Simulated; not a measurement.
## Mo2NO2 MXene under TiSi2N4, AC: dipole of the cell against applied field, fitted and tested on a withheld row

System: Mo2NO2 MXene under TiSi2N4, AC, 2 O, 2 Mo, 5 N, 2 Si and 1 Ti in the cell. Cell as run: a = 2.879, b = 2.879, c = 32.884 Å, angles 90.0, 90.0, 120.0°, 12 atoms. From the study “Stack of Mo2NO2 MXene under TiSi2N4, shifted by two thirds of the diagonal in a perpendicular field”.

Method: plane-wave DFT, PBEsol-D3(BJ), built-in PAW; response to a field along the normal, atoms held. The program's warnings: vacuum below Fermi and xc potential rough in thin density. There is no gap over 0.03 eV, with or without the field. The first relaxation ran with spin and lost its moment, and the later runs have none; other magnetic states were not tried. Spin-orbit coupling is left out, which matters for the bands of elements this heavy. The outer anions sit over the metal atoms, one of several polytypes of such layers and not the lowest for every compound.

The table, with one value held back:

| applied field (V/Å) | dipole of the cell (e·Å) |
| --- | --- |
| -0.05 | -0.0150 |
| 0 | 0.0141 |
| 0.05 | 0.0432 |
| 0.1 | ? |
| 0.2 | 0.1312 |
| 0.3 | 0.1906 |

**Question.** What dipole of the cell should the row at applied field = 0.1 V/Å hold? Fit a suitable law to the other rows.

**Law.** In a weak field the induced dipole is proportional to the field, so the points should lie on a straight line whose intercept is the permanent dipole. In symbols, p = c0 + c1 F, with dipole of the cell in e·Å.

**Fit.** Least squares on 5 rows: the means are 0.1 for F and 0.07282 for the value; the sums about the means are Sxx = 0.085 and Sxy = 0.04992. So c1 = Sxy/Sxx = 0.587294 and c0 = 0.07282 − c1 × 0.1 = 0.014091.

| applied field (V/Å) | computed | fit | computed − fit |
| --- | --- | --- | --- |
| -0.05 | -0.0150 | -0.01527 | 0.00027 |
| 0 | 0.0141 | 0.01409 | 0.00001 |
| 0.05 | 0.0432 | 0.04346 | -0.00026 |
| 0.2 | 0.1312 | 0.13155 | -0.00035 |
| 0.3 | 0.1906 | 0.19028 | 0.00032 |

The slope, 0.587 e Å²/V, is the response of the cell; times 14.40 eV Å it is a polarisability volume α of 8.46 Å³. Over the cell's area of 7.177 Å², 4πα/A = 14.8 Å, which in a slab model is d (1 − 1/ε).

**Prediction.** At applied field = 0.1 V/Å the law predicts 0.07282 e·Å. The computed value is 0.0724 e·Å, 0.00042 below the prediction (0.6 % of it). The row lies between fitted rows, so this is an interpolation. The miss is 1.6 times the rms residual of the fit, 0.00027.

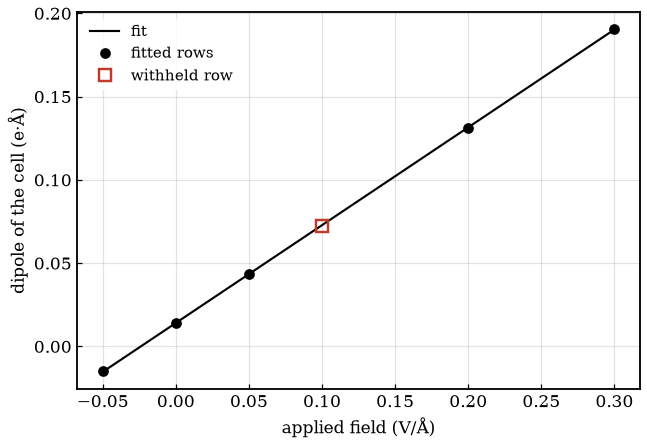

The rows, the fitted law and the withheld row.

Measured cost of this study's runs, whether or not they are used above (PBEsol-D3(BJ), TiSi2Mo2N5O2, 12 atoms, k-mesh 18×18×1, cutoff 420 eV), all on 8 threads of Intel Xeon Platinum 8581C at 2.30GHz (Emerald Rapids), shared host:

| run | runs | wall time |
| --- | --- | --- |
| SCF, bands and DOS | 2 | 22 to 30 s each |
| SCF and bands | 4 | 21 to 25 s each |

[Hosts, paths, dates, database ids (printed as entryN), source tags and the programs' standing remarks are cut or masked in the printed files.]

[Maps of the electrostatic potential energy from the program leave out the sawtooth potential of an applied field or a dipole correction, so their vacuum need not be flat; planar profiles and work functions include it.]
